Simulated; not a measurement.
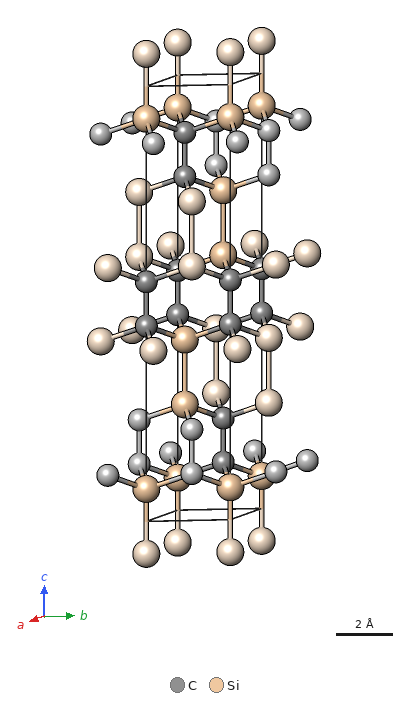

Figure 1. The structure as given in the input (ball-and-stick view of the cell 3 times as large as that of the calculation, set on its symmetry axes, seen slightly off an axis; neighbours outside the cell are drawn fainter). An atom can appear more than once, as a periodic image.

## Single-point calculation of SiC

SiC (R-3m, 4 atoms in the cell), computed with DFT, HSE06, plane waves, PAW, no spin polarisation (unnamed code).

The structure was built on a prototype by a generator. The geometry comes from this level: r2SCAN. Figures and captions count atoms from 1; the log counts them from 0 in places.

Input:
```yaml
crystal:
  lattice:
    - [1.5415877827, 0.8900361213, 5.3212273245]
    - [-1.5415877827, 0.8900361213, 5.3212273245]
    - [0.0, -1.7800722426, 5.3212273245]
  atoms:
    - { symbol: C, position: [0.449191069, 0.449191069, 0.449191069] }
    - { symbol: Si, position: [0.9254740595, 0.9254740595, 0.9254740595] }
    - { symbol: Si, position: [0.0745259405, 0.0745259405, 0.0745259405] }
    - { symbol: C, position: [0.550808931, 0.550808931, 0.550808931] }
kpoints:
  mp_grid: { grid: [6, 6, 6] }
  band_path:
    path:
      - [0.0, 0.0, 0.0]
      - [0.5, 0.5, 0.5]
      - [0.8146824081, 0.1853175919, 0.5]
      - [0.5, -0.1853175919, 0.1853175919]
      - [0.5, 0.0, 0.0]
      - [0.3426587959, -0.3426587959, 0.0]
      - [0.6573412041, 0.0, 0.3426587959]
      - [0.5, 0.0, 0.5]
      - [0.0, 0.5, 0.5]
    npoints: 1
hamiltonian:
  xc: hse06
scf:
  occupations: { method: fixed }
  n_extra_bands: 5
output:
  forces: true
  stress: true
  eigenvalues: true
```

Run as:
```bash
dft run input.yaml --threads 4 --pin off --max-ram 3686MiB --backend cpu --events-out ev --progress --plain --runs-dir out
```

The program's output:
```
Warning: output.stress: scf.convergence.dr2_threshold = 1e-7 eV (the SCF's general default) is looser than the 4e-10 eV advised for a printed stress (1e-10 eV for each atom of the cell: 4). What an SCF threshold leaves in a stress goes as its square root, and in the free energy as the threshold itself, and one threshold admits the most on a small cell: of the crystals measured, under no hybrid functional and no lock of the moments, on runs that ended without the residual-converged pass, on stresses that held no estimate of that error, the worst erred by over 100 MPa in a component at 1e-7 eV an atom and by under 5 at 1e-10. Set scf.convergence.dr2_threshold to 4e-10 eV or tighter. The threshold is an SCF's pass mark: one that does not reach it within its budget of iterations ends unconverged, or closes short of it on a stop that the run arms, and scf.convergence.dr2_threshold's page says what that costs each kind of run
Warning: output.stress: scf.exx.energy_threshold = 1e-6 eV is looser than the 4e-8 eV advised for a stress under a hybrid functional (1e-8 eV for each atom of the cell: 4). Every SCF of the exchange loop can meet its threshold on dr2 while the loop round them stops early: no threshold on dr2 bounds what that leaves in the stress. Set scf.exx.energy_threshold to 4e-8 eV or tighter. The threshold is the loop's pass mark: a loop that does not reach it within its budget of cycles ends unconverged, and scf.exx.energy_threshold's page has the law
basis.fft_grid_basis auto: the FFT boxes are laid along the combinations [[1, 0, -1], [0, 1, -1], [0, 0, 1]] of the cell's own vectors, 3.083, 3.083 and 5.611 Å long. The dense box has 24×24×40 points. Along the cell's own vectors, as sized, it would have 40×40×40, 2.78 times as many. Of the 12 symmetry operations that the crystal satisfies within crystal.symmetry.tolerance (time reversal apart; of a slab, those that keep its plane) the dense box along the cell's own vectors carries 12, and the one as laid loses 8 of those. basis.fft_grid_basis: typed keeps the cell's own vectors: state it where this run's energies or levels are differenced outside the engine with another run's, or held beside a run that keeps those vectors.
scf.n_extra_bands = 5 over 8 filled bands (N_el = 16.0): the run solves 13 bands
Engine: dft, aarch64-unknown-linux-gnu
Pseudopotentials: kind: paw
Pseudopotential: C, paw, valence charge 4, recommended cutoff 420 eV (normal), C.paw
Pseudopotential: Si, paw, valence charge 4, recommended cutoff 420 eV (normal), Si.paw
Functional definition: HSE06
  parameter a = 0.25
  parameter omega = 0.11/bohr
  exchange = pbe_x - a*pbe_x_sr(omega) + a*exact_x_sr(omega)
  correlation = pbe_c
davidson cushion auto → on  (no smearing: the cushion is to keep the highest requested band from converging to the state above it; pin scf.eigensolver.cushion to override)
Crystal: 4 atoms, lattice volume = 43.807 Å³
Basis set: ecut = 420 eV, 845 PW (Γ), FFT grids on a1−a3, a2−a3, a3, exchange–correlation on 48×48×80 points (8 copies of the dense FFT grid, shifted against one another)
Bands: 13, of which v1, the nominal top of the filled ones, is band 8 counted from 1 (7 counted from 0)
Symmetry: 12 space group operations
Space group: R-3m (ITA 166), of the structure as read, at distance tolerance 3.5e-5 Å
k-points: 32 of 216
Non-local potential: C, projectors of the file, l = 0: 2, l = 1: 2, l = 2: 1
Non-local potential: Si, projectors of the file, l = 0: 2, l = 1: 2, l = 2: 2
PAW form: soft (Blöchl's): semilocal exchange-correlation on the pseudo side does not see the compensation charge
PAW frozen core: C, regenerated for the run's functional, and the local potential with it (the file was generated under x = pbe(κ = 0.804, μ = 0.2195149727645171), c = pbe(β = 0.06672455060314922))
PAW frozen core: Si, regenerated for the run's functional, and the local potential with it (the file was generated under x = pbe(κ = 0.804, μ = 0.2195149727645171), c = pbe(β = 0.06672455060314922))
PAW one-centre angular grid: C, 110 points (default); XC on 64 Gauss nodes
PAW one-centre angular grid: Si, 110 points (default); XC on 64 Gauss nodes
Initial density: superposition of atomic densities (neutral atoms: chi_scale 0, normalization atom), corrected by the library's trained network
Initial wavefunctions: pseudopotential atomic-orbital guess
Functional: x = pbe(κ = 0.804, μ = 0.2195149727645171), c = pbe(β = 0.06672455060314922), warm-up for x = pbe(κ = 0.804, μ = 0.2195149727645171) + 0.25 (exact − pbe) at short range (hse, ω = 0.20786987370883472 Å⁻¹), c = pbe(β = 0.06672455060314922); HSE06 as pw.x's `hse` composes it (authors' and Libxc's form: `xc: wpbeh`)
SCF iter   1: F=—  HF=-1772.963844 eV  |F-HF|=—  |Δ(HF+E_count)|=         —  Δρ=3.98e-3  dr2=1.85e-2  ethr=1.77e-3  ⟨swp⟩=7.2  Hψ=2203  notcnv=0
preconditioner: auto → none  [insulator: Δε(μ)=0.573 eV  Ē_g=11.811 eV  n_scr=2 (ndim 8)  ℏωp=22.4 eV  f_vac=0.000]
SCF iter   2: F=—  HF=-1772.961712 eV  |F-HF|=—  |Δ(HF+E_count)|=   2.13e-3  Δρ=3.17e-3  dr2=8.49e-3  ethr=1.16e-4  ⟨swp⟩=3.6  Hψ=1232  notcnv=0
iter 3 solved again at ethr=4.47e-6 eV; its pass at ethr=5.30e-5 eV (dr2=7.15e-4 eV) is discarded
SCF iter   3: F=—  HF=-1772.960068 eV  |F-HF|=—  |Δ(HF+E_count)|=   1.64e-3  Δρ=1.13e-3  dr2=7.16e-4  ethr=4.47e-6  ⟨swp⟩=2.0  Hψ=2113  notcnv=0
SCF iter   4: F=—  HF=-1772.960201 eV  |F-HF|=—  |Δ(HF+E_count)|=   1.32e-4  Δρ=3.03e-4  dr2=3.21e-5  ethr=4.47e-6  ⟨swp⟩=3.0  Hψ=1027  notcnv=0
SCF iter   5: F=-1772.960233 eV  HF=-1772.960233 eV  |F-HF|=3.94e-7  |Δ(HF+E_count)|=   3.22e-5  Δρ=5.08e-5  dr2=8.56e-7  ethr=2.00e-7  ⟨swp⟩=3.7  Hψ=1315  notcnv=0
SCF 1 stopped early in 5 iterations: F = -1772.960233 eV  dr2 = 8.56e-7
  greatest PAW one-centre occupation: 0.637 electrons in one spin orbital (limit 2), on the C atom at site 3 (counted from 0), in its partial waves of l = 0
Initial density: handed on by an earlier stage of this run
Initial wavefunctions: those handed on with the density
Functional: x = pbe(κ = 0.804, μ = 0.2195149727645171) + 0.25 (exact − pbe) at short range (hse, ω = 0.20786987370883472 Å⁻¹), c = pbe(β = 0.06672455060314922); HSE06 as pw.x's `hse` composes it (authors' and Libxc's form: `xc: wpbeh`)
Exchange kernel: α = 0.2500, screened, ω = 0.2079 Å⁻¹, Wigner–Seitz truncation, v(0) = 1043.6162 eV·Å³, q-mesh 6×6×6, nearest image of the exchange supercell L = 18.50 Å, pair-density grid 18×18×36, without the augmentation charges, whose exchange is taken in its separable form by FFT convolution over the k-point mesh (the finest that the files' search goes to), smooth part of the exact exchange by density-matrix convolution
Frozen-core exchange: fock
SCF iter   1: F=—  HF=-1774.107993 eV  |F-HF|=—  |Δ(HF+E_count)|=         —  Δρ=5.85e-3  dr2=9.32e-3  ethr=5.35e-8  ⟨swp⟩=9.5  Hψ=3078  notcnv=0
preconditioner: auto → none  [insulator: Δε(μ)=1.238 eV  Ē_g=13.546 eV  n_scr=2 (ndim 8)  ℏωp=22.4 eV  f_vac=0.000]
SCF iter   2: F=—  HF=-1774.104618 eV  |F-HF|=—  |Δ(HF+E_count)|=   3.37e-3  Δρ=2.66e-3  dr2=1.93e-3  ethr=5.35e-8  ⟨swp⟩=5.2  Hψ=1951  notcnv=0
SCF iter   3: F=—  HF=-1774.109351 eV  |F-HF|=—  |Δ(HF+E_count)|=   4.73e-3  Δρ=1.08e-3  dr2=3.99e-4  ethr=5.35e-8  ⟨swp⟩=5.1  Hψ=1884  notcnv=0  defer=1
SCF iter   4: F=—  HF=-1774.109215 eV  |F-HF|=—  |Δ(HF+E_count)|=   1.35e-4  Δρ=2.36e-4  dr2=2.11e-5  ethr=5.35e-8  ⟨swp⟩=4.0  Hψ=1616  notcnv=0
SCF iter   5: F=—  HF=-1774.109286 eV  |F-HF|=—  |Δ(HF+E_count)|=   7.09e-5  Δρ=1.25e-4  dr2=9.50e-6  ethr=5.35e-8  ⟨swp⟩=4.0  Hψ=1379  notcnv=0
SCF iter   6: F=-1774.109284 eV  HF=-1774.109284 eV  |F-HF|=9.66e-8  |Δ(HF+E_count)|=   2.74e-6  Δρ=1.07e-5  dr2=4.24e-7  ethr=5.35e-8  ⟨swp⟩=3.0  Hψ=1082  notcnv=0
SCF 2 stopped early in 6 iterations: F = -1774.109284 eV  dr2 = 4.24e-7
  Residual-converged pass: ⟨swp⟩=4.0  Hψ=1135  notcnv=0  max |occ|·‖R‖ = 6.3e-6 eV (tolerance 6.7e-6 eV)  dr2=4.32e-7  dr2_onsite=7.52e-10  max |Δocc| = 0.0e0
  greatest PAW one-centre occupation: 0.638 electrons in one spin orbital (limit 2), on the C atom at site 3 (counted from 0), in its partial waves of l = 0
hybrid outer 1: dexx = +6.067e-3 eV, tail = 5.89e-6 eV
Exchange kernel: α = 0.2500, screened, ω = 0.2079 Å⁻¹, Wigner–Seitz truncation, v(0) = 1043.6162 eV·Å³, q-mesh 6×6×6, nearest image of the exchange supercell L = 18.50 Å, pair-density grid 18×18×36, without the augmentation charges, whose exchange is taken in its separable form by FFT convolution over the k-point mesh (the finest that the files' search goes to), smooth part of the exact exchange by density-matrix convolution
Frozen-core exchange: fock
SCF iter   1: F=—  HF=-1774.109253 eV  |F-HF|=—  |Δ(HF+E_count)|=         —  Δρ=2.53e-5  dr2=2.63e-7  ethr=1.84e-7  ⟨swp⟩=3.1  Hψ=1097  notcnv=0
preconditioner: auto → none  [insulator: Δε(μ)=1.261 eV  Ē_g=13.550 eV  n_scr=2 (ndim 8)  ℏωp=22.4 eV  f_vac=0.000]
SCF iter   2: F=—  HF=-1774.109253 eV  |F-HF|=—  |Δ(HF+E_count)|=   2.91e-8  Δρ=8.67e-6  dr2=1.21e-8  ethr=1.35e-9  ⟨swp⟩=3.8  Hψ=1322  notcnv=0
SCF iter   3: F=-1774.109253 eV  HF=-1774.109253 eV  |F-HF|=8.81e-10  |Δ(HF+E_count)|=   3.40e-8  Δρ=2.55e-6  dr2=1.89e-9  ethr=5.47e-11  ⟨swp⟩=4.7  Hψ=1477  notcnv=0  defer=2
SCF 3 converged in 3 iterations: F = -1774.109253 eV  dr2 = 1.89e-9
  Residual-converged pass: ⟨swp⟩=3.0  Hψ=1019  notcnv=0  max |occ|·‖R‖ = 5.9e-7 eV (tolerance 6.3e-7 eV)  dr2=1.89e-9  dr2_onsite=5.23e-11  max |Δocc| = 0.0e0
```

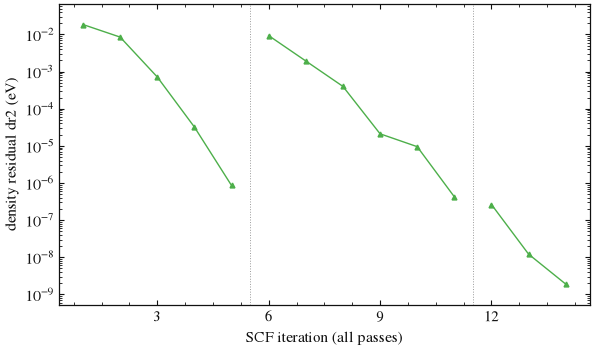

Figure 2. Convergence of the self-consistent field: density residual dr2 against the SCF iteration. The run starts with a semilocal functional; after that each stretch between dotted lines is one SCF of the hybrid functional between two exact rebuilds of the exchange operator by the outer loop. Early passes are stopped at a loose threshold. The passes take 5, 6 and 3 iterations.

```
hybrid outer 2: dexx = +5.978e-8 eV, tail = 5.31e-9 eV, Δε = 7.15e-4 eV (about 2.29e-5 eV left of the loop's levels), ΔF = 2.18e-3 eV/Å (tail 3.73e-4)
the search or the solves at the SCF's close seem to have found levels that the self-consistency loop had missed (the run counts 2). By its estimate they hold under 1e-12 electrons; where the run keeps them, the occupations were computed again with them
NSCF: frozen V_eff on 9 k-points
hybrid SCF converged: 2 outer / 9 inner (+5 warm-up), last move |dexx| = 5.98e-8 eV, tail = 5.31e-9 eV
Stability not checked: this state was not tested for a lower state beside it, because the functional holds exact exchange (a hybrid, or Hartree-Fock), whose exchange loop this test does not read (fock_operator; see scf.lower_state_search)
Free energy (F): -1774.109253 eV
Frozen-core exchange: fock
Harris-Foulkes:  -1774.109253 eV  (|F-HF|=8.81e-10)
Internal energy: -1774.109253 eV  (E = F + TS)
E sigma→0 (E₀):  -1774.109253 eV
Fermi energy:    9.235117 eV
--- Per-component energies (eV) ---
  E_band       = 29.904221
  E_kinetic    = 266.929351
  E_local      = -258.759876  (includes V_loc(G=0)·N_el)
  E_nonlocal   = 101.918707
  E_hartree    = 86.469695
  E_xc         = -170.180163
  E_vxc        = -175.029732  (∫ρ·V_xc dr)
  E_exx        = -29.824644  (= α·E_x^exact, valence–valence)
  E_paw        = -1234.057289  (= ΣΔE_a)
  E_vpaw       = -18.444557  (= ΣTr[D̂ρ^β])
  E_aug_tail   = 0.000026  (compensation charges beyond the density's cutoff)
  E_ewald      = -536.452392
  E_core_change = -0.152669  (= ΣΔE_core)
  E_smearing   = -0.000000  (= −TS)
  E_closure    = 0.000000  (closes the sum)
  Σ components = -1774.109253   (vs F -1774.109253, Δ=0.00e0)
--- Forces (eV/Å), atoms counted from 1 ---
  atom   1  C     -0.00000000     0.00000000     0.22195242
  atom   2  Si     0.00000000    -0.00000000    -0.09480557
  atom   3  Si     0.00000000     0.00000000     0.09480557
  atom   4  C     -0.00000000    -0.00000000    -0.22195242
  max |Σ_I F_I| component: 2.78e-17 eV/Å
--- Stress (GPa, compression-positive) ---
       -1.310791       0.000000       0.000000
        0.000000      -1.310791      -0.000000
       -0.000000      -0.000000      -2.370714
  P = ⅓ Tr σ = -1.6641 GPa (-16.641 kbar)
--- Band table (eV; the first three rows and the last of 32) ---
  k-point 0: bands = ["-8.8900", "-4.6667", "-1.1445", "6.4385", "6.4385", "8.2620", "9.2351", "9.2351", "13.8975", "14.0612", "16.5175", "16.5175", "16.9351"]
  k-point 1: bands = ["-8.3991", "-4.2357", "-0.6413", "4.3939", "5.9090", "7.1690", "7.9373", "8.5424", "14.0519", "15.0096", "15.2636", "16.8320", "17.2899"]
  k-point 2: bands = ["-7.0549", "-3.0660", "-0.1466", "2.1149", "3.7992", "5.0666", "6.6517", "7.5138", "12.7011", "14.2272", "15.7752", "16.2625", "17.9856"]
  k-point 31: bands = ["-8.5140", "-6.0747", "2.4024", "3.9728", "6.4440", "6.4440", "9.1706", "9.1706", "13.8935", "16.0964", "16.1793", "16.1793", "17.9150"]
```

File bands.tsv:
```
# k_distance	band_0	band_1	band_2	band_3	band_4	band_5	band_6	band_7	band_8	band_9	band_10	band_11	band_12
# fermi_ev = 9.235117
# lock_threshold_ev = 1e-6
# [0, 0, 0] at k_distance = 0.000000
# [0.5, 0.5, 0.5] at k_distance = 0.590389
# [0.8146824081, 0.1853175919, 0.5] at k_distance = 1.872968
# [0.5, -0.1853175919, 0.1853175919] at k_distance = 2.287999
# [0.5, 0, 0] at k_distance = 3.043314
# [0.3426587959, -0.3426587959, 0] at k_distance = 3.769564
# [0.6573412041, 0, 0.3426587959] at k_distance = 4.168624
# [0.5, 0, 0.5] at k_distance = 4.809913
# [0, 0.5, 0.5] at k_distance = 6.847807
# levels_relative_to = fermi_ev
# free_energy_ev = -1774.109253
# largest_residual_norms_ev = 1.350e-4 2.556e-4 2.352e-4 4.933e-4 2.818e-4 4.035e-4 4.569e-4 4.555e-4 5.716e-4 9.940e-4 4.956e-4 6.580e-4 9.728e-4
0.000000	-18.125115	-13.901792	-10.379576	-2.796610	-2.796610	-0.973128	0.000000	0.000000	4.662336	4.826126	7.282379	7.282379	7.699978
0.590389	-17.749130	-15.309816	-6.832692	-5.262286	-2.791165	-2.791165	-0.064546	-0.064546	4.658412	6.861309	6.944155	6.944155	8.679873
1.872968	-14.636137	-10.698552	-9.464866	-9.134713	-6.601773	-5.666841	-4.807311	-2.250189	2.972149	3.818489	7.611397	8.919297	9.413169
2.287999	-14.636137	-10.698552	-9.464866	-9.134713	-6.601773	-5.666841	-4.807311	-2.250189	2.972149	3.818489	7.611397	8.919297	9.413169
3.043314	-15.129121	-11.679211	-10.256195	-7.472826	-5.976948	-4.519430	-4.189147	-2.134026	3.018541	4.827703	5.195375	8.197193	8.821556
3.769564	-14.621424	-10.598797	-9.601316	-9.016271	-6.749822	-5.457938	-5.063953	-2.310564	2.856980	4.458940	6.873474	9.238906	9.404566
4.168624	-14.621424	-10.598797	-9.601316	-9.016271	-6.749822	-5.457938	-5.063953	-2.310564	2.856980	4.458940	6.873474	9.238906	9.404566
4.809913	-15.096426	-11.325007	-10.346349	-9.147261	-5.213606	-4.736190	-1.606180	-1.383187	1.261637	2.901372	5.373780	6.923167	6.962010
6.847807	-15.096426	-11.325007	-10.346349	-9.147261	-5.213606	-4.736190	-1.606180	-1.383187	1.261637	2.901372	5.373780	6.923167	6.962010
```

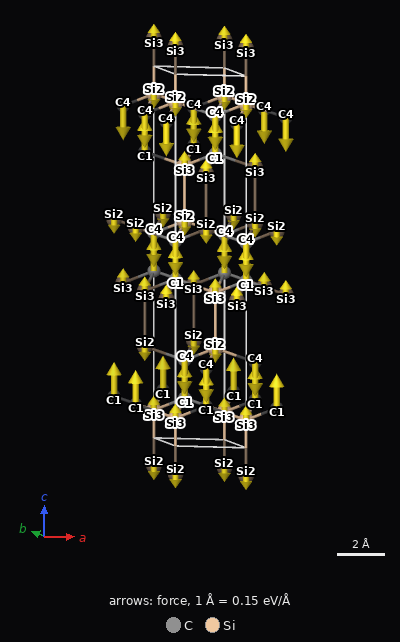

Figure 3. Forces on the atoms as yellow arrows (ball-and-stick view of the cell 3 times as large as that of the calculation, set on its symmetry axes, seen slightly off an axis; neighbours outside the cell are drawn fainter; atoms are numbered from 1 in the order of the input). The largest act on C1, C4 (0.22 eV/Å); Si2, Si3 (0.09 eV/Å). The geometry is not a stationary point of this energy.

Key numbers:

```json
{"quantity": "outcome", "value": "converged"}
{"quantity": "space group (tolerance 0.01 Å)", "value": "R-3m (166)"}
{"quantity": "electrons treated", "value": "16"}
{"quantity": "free energy", "value": "−1774.1093 eV"}
{"quantity": "Fermi energy", "value": "9.235 eV"}
{"quantity": "gap on the k-point mesh", "value": "1.26 eV"}
{"quantity": "pressure", "value": "−1.66 GPa"}
{"quantity": "largest force (length of the vector)", "value": "0.222 eV/Å"}
{"quantity": "hardware", "value": "4 threads of Arm Neoverse V2, 24 GiB of memory available, shared host"}
{"quantity": "wall time", "value": "35 s (CPU time 2.1 min)"}
{"quantity": "peak memory", "value": "1.3 GiB"}
```

Remarks:

The program warns: the exchange loop's threshold is looser than advised for the stress; the SCF threshold is looser than advised for the printed stress.
